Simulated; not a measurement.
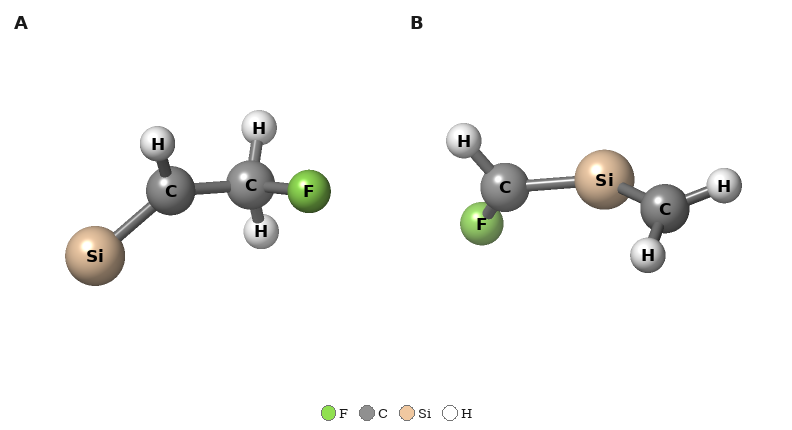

2 stationary structures of one formula. Geometries: PBE0-D4/def2-TZVP. Electronic energies: RHF-CCSD(T) (frozen core)/def2-TZVPP, without zero-point energy. No frequency run is at hand to confirm each as a minimum. Each is one conformer, not always the lowest.

Which structure is the most stable?

Answer. A is lowest (C1); B lies 1.387 eV above it (C1).

Give E(B) − E(A) in eV at these levels too: PBE0-D4/def2-TZVP; ωB97M-V/def2-TZVPP; r2SCAN-D4/def2-TZVPP; B3LYP-D4/def2-TZVPP; PBE-D4/def2-TZVPP; PBE0-D4/def2-TZVPP; RHF-CCSD(T) (frozen core)/def2-TZVPP.

```csv
level,E(B) − E(A) (eV)
PBE0-D4/def2-TZVP,+1.419
ωB97M-V/def2-TZVPP,+1.596
r2SCAN-D4/def2-TZVPP,+1.202
B3LYP-D4/def2-TZVPP,+1.400
PBE-D4/def2-TZVPP,+1.167
PBE0-D4/def2-TZVPP,+1.416
RHF-CCSD(T) (frozen core)/def2-TZVPP,+1.387
```

Timing: 14 timed runs behind this (inputs of 7 atoms) needed 1.3 to 56 s of wall time each (median 2.5 s), on 2 threads of AMD EPYC 7R13. The hosts were shared, so the times are rough. The program was a development build.
